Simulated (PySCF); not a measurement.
# Run report: C₃H₃F₃O₂, NMR shielding calculation

- system: C₃H₃F₃O₂
- method: GIAO OPBE/pcSseg-1 NMR shielding, non-relativistic, gas phase (PySCF 2.14.0)

The geometry comes from this level: GFN2-xTB. Figures and captions count atoms from 1; the log counts them from 0 in places.

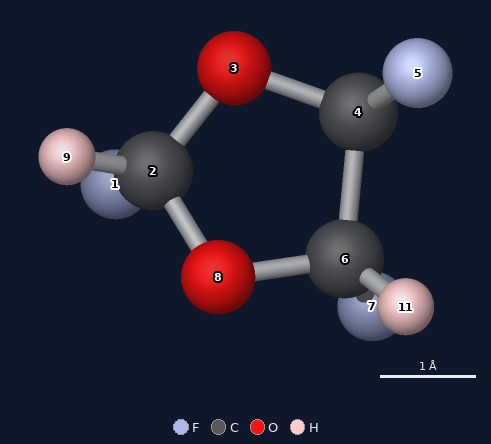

**Figure 1.** The structure (ball-and-stick view, seen at a tilt; atoms are numbered from 1 in the order of the input). Bond lengths as drawn: C–C 1.55 Å, C–F 1.36 to 1.37 Å, C–H 1.09 to 1.10 Å and C–O 1.37 to 1.39 Å.

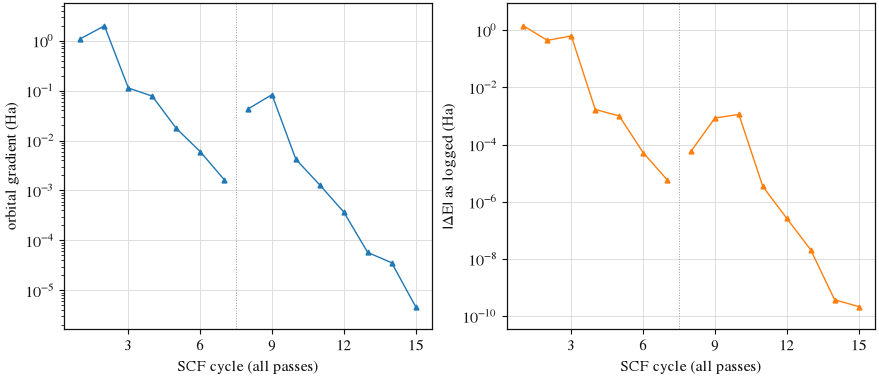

**Figure 2.** Convergence of the self-consistent field: orbital gradient and size of the energy change against the SCF cycle. The dotted line marks the change from a coarse to the final integration grid. The first 7 cycles use a coarse grid, the final grid takes over at cycle 8, and the field converges after 15 cycles in all.

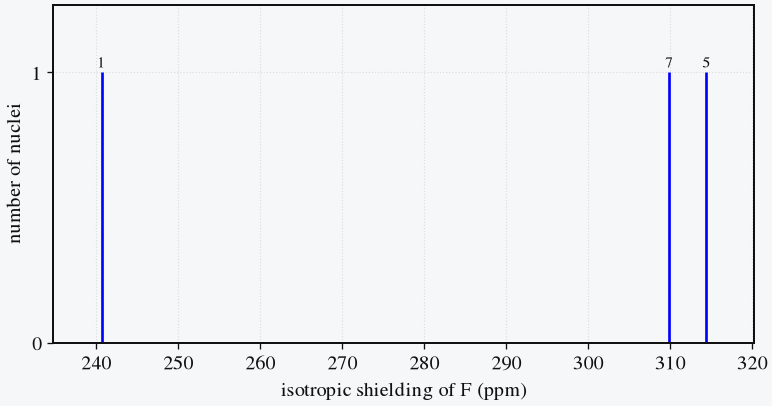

**Figure 3.** Isotropic shieldings of the fluorine nuclei in this fixed geometry, labelled by atom number; shielding grows to the right, so chemical shift grows to the left. The least shielded is F1 (240.7 ppm), the most shielded F5 (314.4 ppm).

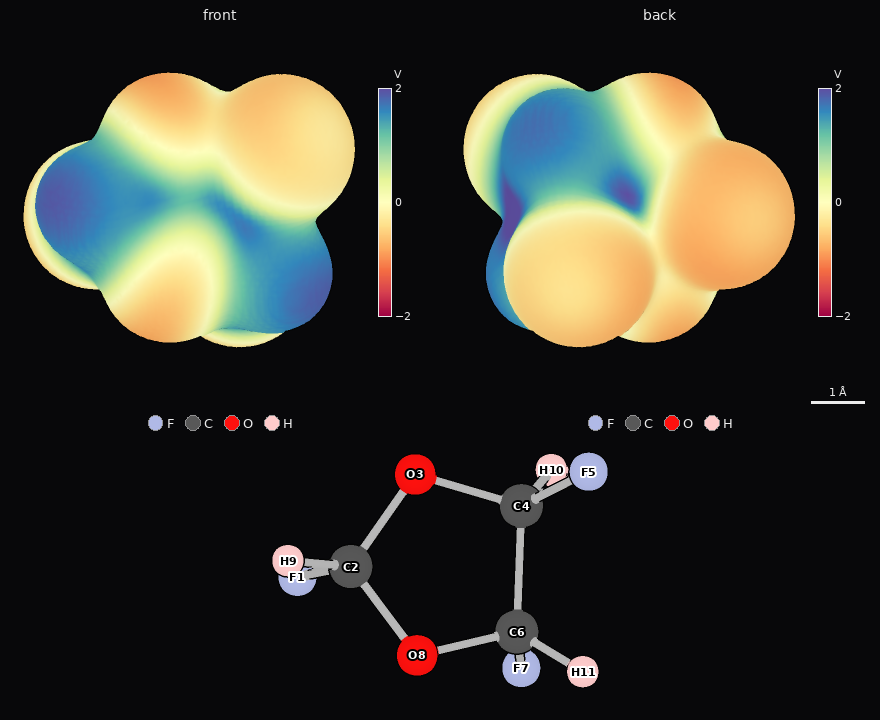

**Figure 4.** The molecular electrostatic potential painted on the density surface at 0.004 e/bohr³, seen at a tilt and from behind; the colour scale runs from red (negative) to blue (positive). The bare structure is drawn below in the same view. A positive charge is drawn to the negative regions and a negative charge to the positive ones.

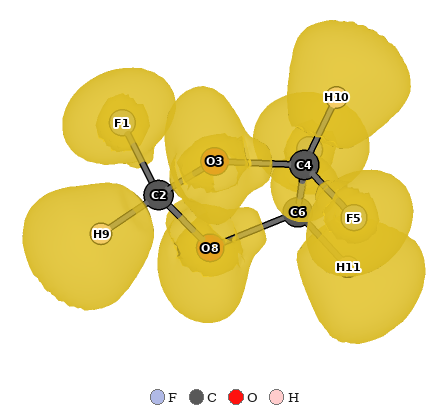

**Figure 5.** Isosurface of the ELF at 0.75 (yellow), seen from the side. Core shells and regions of very low density are left out. Values along the shortest contacts: C–F (1.36 Å): the ELF peaks at about 0.80 between the atoms, which marks a polar covalent bond. C–O (1.37 Å): the ELF peaks at about 0.90 between the atoms, which marks a polar covalent bond.

The input and output of the run follow.

Input file
```
{"job": {"kind": "nmr", "xc": "OPBE", "basis": "pcSseg-1", "pop": true}, "charge": 0, "multiplicity": 1}
F      1.570505     0.419348    -1.460551
C      1.296963    -0.262043    -0.305124
O      0.262752    -1.137557    -0.553127
C     -0.920091    -0.563563    -0.107673
F     -1.483617    -1.378269     0.827002
C     -0.472168     0.761392     0.553453
F     -0.793714     1.810503    -0.255062
O      0.897722     0.615778     0.672705
H      2.218332    -0.781329    -0.019092
H     -1.651579    -0.428489    -0.913284
H     -0.919681     0.946900     1.534789
```

The first line tells a small driver script what to run in PySCF; the rest is the geometry in Å.

Launched with:
```bash
OMP_NUM_THREADS=1 python <driver script> task.json out
```

Output
```
coarse grid: 10552 points
cycle   1  E = -565.4698946813  dE =  1.413e+00  |g| = 1.095e+00  |ddm| = 2.979e+00
cycle   2  E = -565.0296496930  dE =  4.402e-01  |g| = 1.978e+00  |ddm| = 1.700e+00
cycle   3  E = -565.6565712041  dE = -6.269e-01  |g| = 1.129e-01  |ddm| = 1.174e+00
cycle   4  E = -565.6582517675  dE = -1.681e-03  |g| = 7.732e-02  |ddm| = 1.258e-01
cycle   5  E = -565.6592563163  dE = -1.005e-03  |g| = 1.757e-02  |ddm| = 5.224e-02
cycle   6  E = -565.6593085776  dE = -5.226e-05  |g| = 6.008e-03  |ddm| = 1.526e-02
cycle   7  E = -565.6593144882  dE = -5.911e-06  |g| = 1.656e-03  |ddm| = 4.530e-03
final grid: 106968 points
cycle   8  E = -565.7644990836  dE = -5.802e-05  |g| = 4.286e-02  |ddm| = 5.735e-02
cycle   9  E = -565.7636492258  dE =  8.499e-04  |g| = 8.288e-02  |ddm| = 7.109e-02
cycle  10  E = -565.7647801017  dE = -1.131e-03  |g| = 4.201e-03  |ddm| = 5.100e-02
cycle  11  E = -565.7647835297  dE = -3.428e-06  |g| = 1.284e-03  |ddm| = 3.538e-03
cycle  12  E = -565.7647837926  dE = -2.629e-07  |g| = 3.697e-04  |ddm| = 8.541e-04
cycle  13  E = -565.7647838136  dE = -2.095e-08  |g| = 5.733e-05  |ddm| = 2.621e-04
cycle  14  E = -565.7647838139  dE = -3.740e-10  |g| = 3.571e-05  |ddm| = 5.616e-05
cycle  15  E = -565.7647838141  dE = -2.169e-10  |g| = 4.734e-06  |ddm| = 2.324e-05
converged SCF energy = -565.7647838141

GIAO shielding tensors (ppm)
atom      isotropic    diamagn.    paramagn.     s11        s22        s33       span
  0 F      240.698     472.644    -231.945    161.642    238.208    322.245    160.603
  1 C       61.845     240.661    -178.816     36.233     72.307     76.994     40.761
  2 O      168.331     395.880    -227.549    140.391    150.779    213.823     73.432
  3 C       72.122     243.613    -171.491     50.401     77.988     87.977     37.576
  4 F      314.375     470.416    -156.041    234.443    331.411    377.272    142.830
  5 C       72.378     245.372    -172.994     48.500     79.932     88.702     40.202
  6 F      309.849     472.186    -162.337    228.680    330.222    370.644    141.964
  7 O      167.199     395.491    -228.293    111.179    176.325    214.092    102.914
  8 H       24.636      26.715      -2.079     21.359     22.881     29.667      8.308
  9 H       25.211      28.084      -2.873     21.987     25.447     28.199      6.212
 10 H       25.328      28.380      -3.053     22.100     25.132     28.750      6.650
```

Summary

```tsv
quantity	value
outcome	converged
total energy	−565.764784 hartree
HOMO	−7.94 eV
LUMO	0.71 eV
dipole moment	1.06 D
isotropic shielding, F	240.7 to 314.4 ppm
isotropic shielding, C	61.8 to 72.4 ppm
isotropic shielding, O	167.2 to 168.3 ppm
isotropic shielding, H	24.6 to 25.3 ppm
hardware	1 CPU thread, shared host
wall time	27 s
peak memory	0.64 GiB
```

Notes

Settings chosen away from the usual ones: OPBE/pcSseg-1.

Hardware: one thread of Arm Neoverse V1. The machine was shared with other jobs.
